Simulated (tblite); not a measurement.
Molecular dynamics, with input and output: CuBrCl$_{3}$ (charge −2)

CuBrCl$_{3}$, charge −2, multiplicity 2, computed with GFN1-xTB, R-SCC (tblite 0.8.0).

The geometry comes from this level: GFN2-xTB.

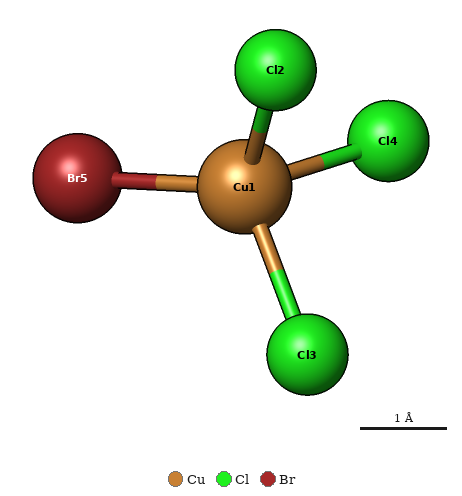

*The structure as given in the input (ball-and-stick view, seen at a tilt; atoms are numbered from 1 in the order of the input). Sticks mark near contacts.*

Bond lengths as drawn: Br–Cu 2.28 Å and Cl–Cu 2.16 to 2.27 Å.

Results in brief

| quantity | value |
| --- | --- |
| outcome | finished |
| mean temperature over the second half | 929 K |
| trajectory | 21 frames kept, 60 fs |
| potential energy (last step) | −21.695238 hartree |
| largest force (last step) | 1.033 eV/Å |
| hardware | 1 thread of Arm Neoverse V1, 24 GiB of memory available, shared host |
| wall time | 3.6 s |
| peak memory | 0.092 GiB |

Remarks

Settings chosen away from the usual ones: time_step. The record of the run, not the program, notes: no spin polarisation. So short a trajectory is not equilibrated.

Input file (job.py)
```python
# GFN1-xTB molecular dynamics with ASE
import json
import numpy as np
from ase import Atom, Atoms
from tblite.ase import TBLite
from ase.units import Hartree
from ase.units import Debye
from ase import units
from ase.md.velocitydistribution import MaxwellBoltzmannDistribution, Stationary, ZeroRotation
from ase.md.verlet import VelocityVerlet

molecule = Atoms([
    Atom("Cu", (0.033040, -0.135020, -0.103150)),
    Atom("Cl", (1.677790, 0.240170, 1.418560)),
    Atom("Cl", (0.062940, 1.832920, -1.234220)),
    Atom("Cl", (-1.696950, 0.179040, 1.147230)),
    Atom("Br", (-0.076810, -2.117100, -1.228430)),
])
start = molecule.get_positions()

molecule.calc = TBLite(method="GFN1-xTB", charge=-2, multiplicity=2, verbosity=0)
MaxwellBoltzmannDistribution(molecule, temperature_K=300, rng=np.random.default_rng(634))
Stationary(molecule)
ZeroRotation(molecule)
dyn = VelocityVerlet(molecule, timestep=0.1 * units.fs, trajectory="md.traj", logfile="-", loginterval=30)
dyn.run(600)
print(f"E: {molecule.get_potential_energy() / Hartree:.6f} Eh")
print(f"Dipole: {np.linalg.norm(molecule.get_dipole_moment()) / Debye:.4f} D")
print("Charges:", np.round(molecule.get_charges(), 4))
print("Final positions (angstrom):")
for a in molecule:
    print(f"{a.symbol:<2} {a.x:12.6f} {a.y:12.6f} {a.z:12.6f}")
json.dump(dict(energy=molecule.get_potential_energy(), forces=molecule.get_forces().tolist(), dipole=molecule.get_dipole_moment().tolist(), charges=molecule.get_charges().tolist(),
               symbols=molecule.get_chemical_symbols(), start=start.tolist(), final=molecule.positions.tolist()), open("results.json", "w"))
```

Run as:
```bash
python job.py
```

Log
```
Time[ps]      Etot[eV]     Epot[eV]     Ekin[eV]    T[K]
0.0000        -589.8839    -590.1514       0.2675   414.0
0.0030        -589.8839    -590.1436       0.2597   401.8
0.0060        -589.8839    -590.1491       0.2652   410.4
0.0090        -589.8839    -590.1667       0.2828   437.6
0.0120        -589.8839    -590.1947       0.3108   480.9
0.0150        -589.8839    -590.2313       0.3474   537.6
0.0180        -589.8839    -590.2748       0.3909   604.8
0.0210        -589.8839    -590.3230       0.4391   679.4
0.0240        -589.8839    -590.3734       0.4895   757.4
0.0270        -589.8839    -590.4229       0.5390   834.0
0.0300        -589.8839    -590.4678       0.5839   903.5
0.0330        -589.8839    -590.5047       0.6209   960.6
0.0360        -589.8839    -590.5310       0.6471  1001.2
0.0390        -589.8839    -590.5448       0.6609  1022.6
0.0420        -589.8839    -590.5458       0.6619  1024.2
0.0450        -589.8839    -590.5346       0.6507  1006.8
0.0480        -589.8839    -590.5125       0.6287   972.7
0.0510        -589.8839    -590.4817       0.5978   924.9
0.0540        -589.8839    -590.4441       0.5602   866.8
0.0570        -589.8839    -590.4020       0.5181   801.7
0.0600        -589.8839    -590.3575       0.4736   732.8
E: -21.695238 Eh
Dipole: 6.9851 D
Charges: [ 0.4795 -0.8261 -0.6937 -0.7154 -0.2443]
Final positions (angstrom):
Cu    -0.026894     0.046910    -0.301266
Cl     2.065214     0.116882     1.643734
Cl     0.131951     2.209273    -1.407857
Cl    -2.020937    -0.063053     1.261796
Br    -0.087908    -2.266653    -1.144565
```

Trajectory as extended XYZ (Å, eV, eV/Å), 21 frames, from step=0 to step=600
```
5
Properties=species:S:1:pos:R:3:forces:R:3 step=0 time_fs=0.0 energy=-590.15141 temperature=414.0
Cu    0.0330   -0.1350   -0.1032    0.3258  -0.1370  -0.2725
Cl    1.6778    0.2402    1.4186    1.1988  -0.0339   0.8346
Cl    0.0629    1.8329   -1.2342    0.0801   1.0724  -0.9977
Cl   -1.6969    0.1790    1.1472   -1.5855  -0.0445   0.9396
Br   -0.0768   -2.1171   -1.2284   -0.0192  -0.8570  -0.5041
5
Properties=species:S:1:pos:R:3:forces:R:3 step=30 time_fs=3.0 energy=-590.14359 temperature=401.8
Cu    0.0254   -0.1372   -0.1199    0.4129   0.0985  -0.1416
Cl    1.6849    0.2373    1.4248    1.1346  -0.0552   0.7675
Cl    0.0655    1.8396   -1.2293    0.0782   1.0677  -0.9712
Cl   -1.6912    0.1683    1.1419   -1.6053  -0.0394   0.9522
Br   -0.0775   -2.1123   -1.2177   -0.0204  -1.0716  -0.6069
5
Properties=species:S:1:pos:R:3:forces:R:3 step=60 time_fs=6.0 energy=-590.14910 temperature=410.4
Cu    0.0183   -0.1393   -0.1369    0.4794   0.3696   0.0135
Cl    1.6947    0.2342    1.4329    1.0457  -0.0780   0.6807
Cl    0.0682    1.8489   -1.2267    0.0759   1.0309  -0.9263
Cl   -1.6894    0.1575    1.1388   -1.5816  -0.0382   0.9377
Br   -0.0783   -2.1086   -1.2076   -0.0193  -1.2844  -0.7056
5
Properties=species:S:1:pos:R:3:forces:R:3 step=90 time_fs=9.0 energy=-590.16668 temperature=437.6
Cu    0.0119   -0.1409   -0.1538    0.5194   0.6578   0.1862
Cl    1.7072    0.2310    1.4426    0.9395  -0.1008   0.5809
Cl    0.0711    1.8607   -1.2264    0.0725   0.9663  -0.8675
Cl   -1.6914    0.1466    1.1381   -1.5148  -0.0412   0.8943
Br   -0.0791   -2.1063   -1.1983   -0.0165  -1.4821  -0.7939
5
Properties=species:S:1:pos:R:3:forces:R:3 step=120 time_fs=12.0 energy=-590.19468 temperature=480.9
Cu    0.0062   -0.1415   -0.1705    0.5313   0.9392   0.3644
Cl    1.7219    0.2275    1.4538    0.8233  -0.1225   0.4743
Cl    0.0742    1.8749   -1.2282    0.0676   0.8791  -0.7990
Cl   -1.6972    0.1356    1.1396   -1.4101  -0.0480   0.8237
Br   -0.0799   -2.1056   -1.1898   -0.0121  -1.6478  -0.8633
5
Properties=species:S:1:pos:R:3:forces:R:3 step=150 time_fs=15.0 energy=-590.23130 temperature=537.6
Cu    0.0011   -0.1409   -0.1867    0.5182   1.1869   0.5336
Cl    1.7387    0.2237    1.4662    0.7031  -0.1421   0.3658
Cl    0.0775    1.8912   -1.2319    0.0613   0.7751  -0.7248
Cl   -1.7064    0.1245    1.1430   -1.2765  -0.0573   0.7305
Br   -0.0807   -2.1068   -1.1823   -0.0062  -1.7626  -0.9050
5
Properties=species:S:1:pos:R:3:forces:R:3 step=180 time_fs=18.0 energy=-590.27475 temperature=604.8
Cu   -0.0031   -0.1387   -0.2022    0.4853   1.3754   0.6797
Cl    1.7571    0.2196    1.4794    0.5839  -0.1590   0.2591
Cl    0.0809    1.9094   -1.2374    0.0536   0.6600  -0.6482
Cl   -1.7187    0.1132    1.1483   -1.1240  -0.0676   0.6213
Br   -0.0815   -2.1098   -1.1757    0.0013  -1.8089  -0.9119
5
Properties=species:S:1:pos:R:3:forces:R:3 step=210 time_fs=21.0 energy=-590.32298 temperature=679.4
Cu   -0.0068   -0.1346   -0.2167    0.4383   1.4859   0.7924
Cl    1.7770    0.2151    1.4933    0.4692  -0.1726   0.1572
Cl    0.0844    1.9292   -1.2446    0.0448   0.5389  -0.5720
Cl   -1.7338    0.1018    1.1550   -0.9625  -0.0772   0.5030
Br   -0.0823   -2.1148   -1.1701    0.0102  -1.7749  -0.8806
5
Properties=species:S:1:pos:R:3:forces:R:3 step=240 time_fs=24.0 energy=-590.37341 temperature=757.4
Cu   -0.0098   -0.1285   -0.2302    0.3828   1.5096   0.8670
Cl    1.7981    0.2102    1.5075    0.3612  -0.1827   0.0619
Cl    0.0880    1.9504   -1.2531    0.0353   0.4162  -0.4979
Cl   -1.7512    0.0902    1.1630   -0.7998  -0.0851   0.3817
Br   -0.0831   -2.1217   -1.1655    0.0205  -1.6580  -0.8126
5
Properties=species:S:1:pos:R:3:forces:R:3 step=270 time_fs=27.0 energy=-590.42287 temperature=834.0
Cu   -0.0123   -0.1203   -0.2424    0.3230   1.4501   0.9048
Cl    1.8200    0.2048    1.5219    0.2617  -0.1891  -0.0255
Cl    0.0918    1.9725   -1.2628    0.0255   0.2952  -0.4272
Cl   -1.7706    0.0784    1.1720   -0.6418  -0.0900   0.2622
Br   -0.0839   -2.1304   -1.1618    0.0316  -1.4662  -0.7144
5
Properties=species:S:1:pos:R:3:forces:R:3 step=300 time_fs=30.0 energy=-590.46779 temperature=903.5
Cu   -0.0144   -0.1102   -0.2535    0.2622   1.3210   0.9122
Cl    1.8426    0.1989    1.5363    0.1713  -0.1919  -0.1045
Cl    0.0956    1.9954   -1.2736    0.0156   0.1783  -0.3604
Cl   -1.7916    0.0663    1.1815   -0.4923  -0.0915   0.1481
Br   -0.0847   -2.1407   -1.1588    0.0432  -1.2159  -0.5955
5
Properties=species:S:1:pos:R:3:forces:R:3 step=330 time_fs=33.0 energy=-590.50474 temperature=960.6
Cu   -0.0161   -0.0982   -0.2633    0.2028   1.1424   0.8978
Cl    1.8656    0.1926    1.5504    0.0901  -0.1913  -0.1747
Cl    0.0994    2.0188   -1.2853    0.0059   0.0672  -0.2977
Cl   -1.8137    0.0540    1.1915   -0.3533  -0.0893   0.0415
Br   -0.0854   -2.1523   -1.1565    0.0546  -0.9290  -0.4669
5
Properties=species:S:1:pos:R:3:forces:R:3 step=360 time_fs=36.0 energy=-590.53097 temperature=1001.2
Cu   -0.0175   -0.0847   -0.2719    0.1465   0.9358   0.8703
Cl    1.8888    0.1858    1.5641    0.0179  -0.1876  -0.2364
Cl    0.1032    2.0423   -1.2977   -0.0036  -0.0374  -0.2392
Cl   -1.8368    0.0415    1.2015   -0.2261  -0.0835  -0.0561
Br   -0.0860   -2.1649   -1.1547    0.0654  -0.6274  -0.3387
5
Properties=species:S:1:pos:R:3:forces:R:3 step=390 time_fs=39.0 energy=-590.54481 temperature=1022.6
Cu   -0.0188   -0.0699   -0.2792    0.0944   0.7205   0.8372
Cl    1.9121    0.1786    1.5772   -0.0459  -0.1813  -0.2901
Cl    0.1071    2.0657   -1.3107   -0.0127  -0.1347  -0.1845
Cl   -1.8604    0.0289    1.2114   -0.1109  -0.0742  -0.1441
Br   -0.0866   -2.1782   -1.1533    0.0751  -0.3303  -0.2185
5
Properties=species:S:1:pos:R:3:forces:R:3 step=420 time_fs=42.0 energy=-590.54581 temperature=1024.2
Cu   -0.0199   -0.0542   -0.2855    0.0473   0.5111   0.8033
Cl    1.9352    0.1709    1.5896   -0.1019  -0.1728  -0.3362
Cl    0.1109    2.0887   -1.3241   -0.0214  -0.2245  -0.1335
Cl   -1.8843    0.0160    1.2210   -0.0076  -0.0620  -0.2224
Br   -0.0871   -2.1918   -1.1521    0.0836  -0.0517  -0.1112
5
Properties=species:S:1:pos:R:3:forces:R:3 step=450 time_fs=45.0 energy=-590.53458 temperature=1006.8
Cu   -0.0209   -0.0377   -0.2906    0.0057   0.3174   0.7714
Cl    1.9581    0.1628    1.6011   -0.1509  -0.1626  -0.3754
Cl    0.1146    2.1113   -1.3379   -0.0297  -0.3069  -0.0858
Cl   -1.9082    0.0030    1.2300    0.0843  -0.0475  -0.2911
Br   -0.0875   -2.2056   -1.1510    0.0906   0.1995  -0.0191
5
Properties=species:S:1:pos:R:3:forces:R:3 step=480 time_fs=48.0 energy=-590.51254 temperature=972.7
Cu   -0.0220   -0.0208   -0.2947   -0.0304   0.1445   0.7428
Cl    1.9806    0.1543    1.6118   -0.1935  -0.1512  -0.4084
Cl    0.1183    2.1330   -1.3519   -0.0376  -0.3817  -0.0414
Cl   -1.9318   -0.0102    1.2383    0.1654  -0.0310  -0.3505
Br   -0.0878   -2.2191   -1.1500    0.0962   0.4194   0.0575
5
Properties=species:S:1:pos:R:3:forces:R:3 step=510 time_fs=51.0 energy=-590.48165 temperature=924.9
Cu   -0.0230   -0.0037   -0.2978   -0.0610  -0.0059   0.7174
Cl    2.0027    0.1454    1.6214   -0.2307  -0.1388  -0.4358
Cl    0.1219    2.1539   -1.3660   -0.0451  -0.4492   0.0000
Cl   -1.9551   -0.0234    1.2457    0.2364  -0.0133  -0.4013
Br   -0.0880   -2.2321   -1.1489    0.1004   0.6071   0.1197
5
Properties=species:S:1:pos:R:3:forces:R:3 step=540 time_fs=54.0 energy=-590.44408 temperature=866.8
Cu   -0.0242    0.0134   -0.2999   -0.0864  -0.1343   0.6946
Cl    2.0242    0.1362    1.6300   -0.2629  -0.1259  -0.4581
Cl    0.1254    2.1736   -1.3801   -0.0522  -0.5096   0.0386
Cl   -1.9778   -0.0366    1.2522    0.2981   0.0053  -0.4440
Br   -0.0881   -2.2445   -1.1476    0.1034   0.7645   0.1690
5
Properties=species:S:1:pos:R:3:forces:R:3 step=570 time_fs=57.0 energy=-590.40200 temperature=801.7
Cu   -0.0255    0.0303   -0.3010   -0.1070  -0.2429   0.6734
Cl    2.0451    0.1267    1.6374   -0.2909  -0.1127  -0.4760
Cl    0.1287    2.1921   -1.3941   -0.0588  -0.5630   0.0744
Cl   -1.9998   -0.0499    1.2576    0.3515   0.0244  -0.4793
Br   -0.0881   -2.2561   -1.1462    0.1053   0.8942   0.2075
5
Properties=species:S:1:pos:R:3:forces:R:3 step=600 time_fs=60.0 energy=-590.35749 temperature=732.8
Cu   -0.0269    0.0469   -0.3013   -0.1233  -0.3341   0.6531
Cl    2.0652    0.1169    1.6437   -0.3152  -0.0994  -0.4899
Cl    0.1320    2.2093   -1.4079   -0.0652  -0.6098   0.1078
Cl   -2.0209   -0.0630    1.2618    0.3975   0.0435  -0.5080
Br   -0.0879   -2.2666   -1.1446    0.1063   0.9998   0.2370
```

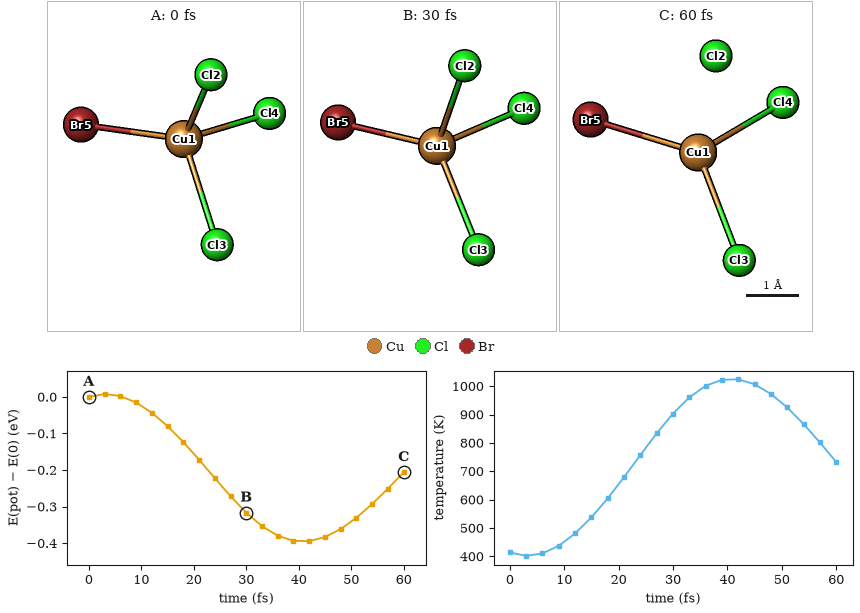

*Frames of the molecular dynamics (ball-and-stick, seen at a tilt) above the curves, on which the letters mark them.*

The trajectory kept here has 21 frames over 60 fs. The temperature starts at 414 K, ranges from 402 to 1024 K and averages 929 K over the second half. The potential energy ends 0.206 eV below its first value. After an unweighted best fit of the last frame on the first, the root-mean-square displacement is 0.36 Å.

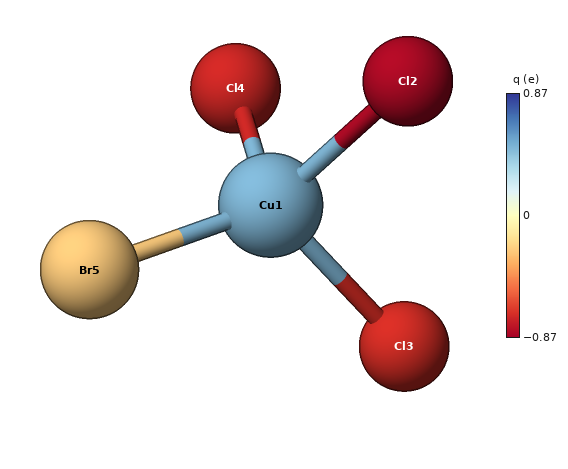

*Mulliken charges, as the colour of each atom (ball-and-stick view, seen at a tilt; atoms are numbered from 1 in the order of the input).*

By element: Cu +0.48, Cl −0.83 to −0.69 and Br −0.24 e.
